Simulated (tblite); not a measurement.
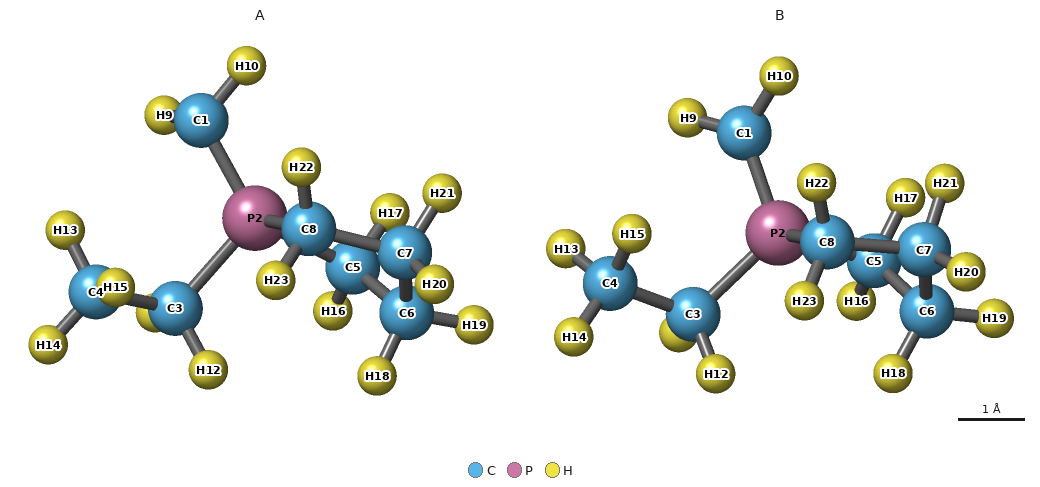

Two geometries of C7H15P, drawn at one scale. One is the start of a relaxation, the other its converged end. A ball-and-stick model, seen at a tilt.

Level of theory: GFN2-xTB geometry optimisation, gas phase (tblite). 

Question: Which one is relaxed?

Answer: Structure A is the relaxed one. The energy falls by 24.4 kcal/mol in 98 geometry steps. The largest move after the best rigid fit is that of an H atom, 0.93 Å. By element the largest moves are H 0.93 Å, C 0.40 Å, P 0.24 Å. Some distances before and after: C–P 1.819 → 1.901 Å, C–P 1.628 → 1.701 Å, C–H 1.140 → 1.088 Å, C–P 1.800 → 1.838 Å. Bond angles that change, for instance: C–P–C 112.9° → 133.8°, P–C–H 122.8° → 111.4°, C–P–C 111.7° → 100.8°. Groups turn about C–C by about 35°. The run took 0.83 s on 1 thread of Arm Neoverse V1 (shared host).
